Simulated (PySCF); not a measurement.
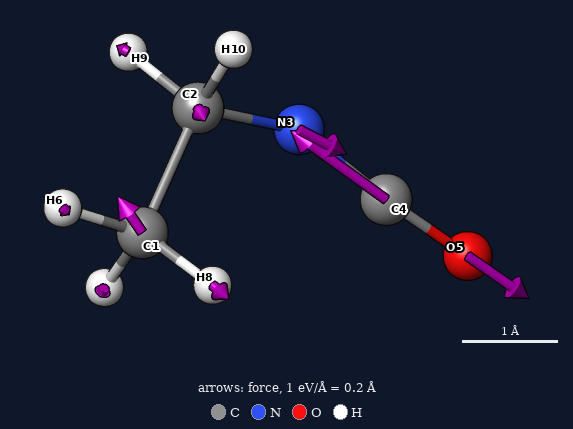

Starting geometry of C₃H₅NO with the computed forces as purple arrows. A ball-and-stick model, seen at a tilt.

The start comes from GFN2-xTB. Its atoms were then displaced at random by about 0.01 Å.

Computed with PBE0-D3(BJ)/def2-SVP geometry optimisation, gas phase (PySCF 2.14.0, density-fitted response routines). 

**Is this structure relaxed? If not, where do the atoms go?**

It isn't relaxed: the largest force vector, on a C atom, is 6.62 eV/Å. The final displacements have little in common with the starting forces (cosine between the two patterns 0.19). After 7 geometry steps the energy has fallen by 4.53 kcal/mol. The N atom moves most after the best rigid fit: 0.13 Å. Largest moves by element: N 0.13 Å, O 0.12 Å, H 0.08 Å, C 0.04 Å. Near-neighbour distances that change, for instance: C–O 1.135 → 1.173 Å, C–H 1.063 → 1.101 Å, C–N 1.224 → 1.196 Å, C–N 1.405 → 1.425 Å. Among the angles between lasting bonds that change: C–C–H 107.3° → 110.4°, N–C–O 172.0° → 174.7°, H–C–H 110.9° → 108.2°. Among other motions, groups turn about C–N by about 20°. The run took 21 s on 1 thread of Arm Neoverse V1, on a shared host.
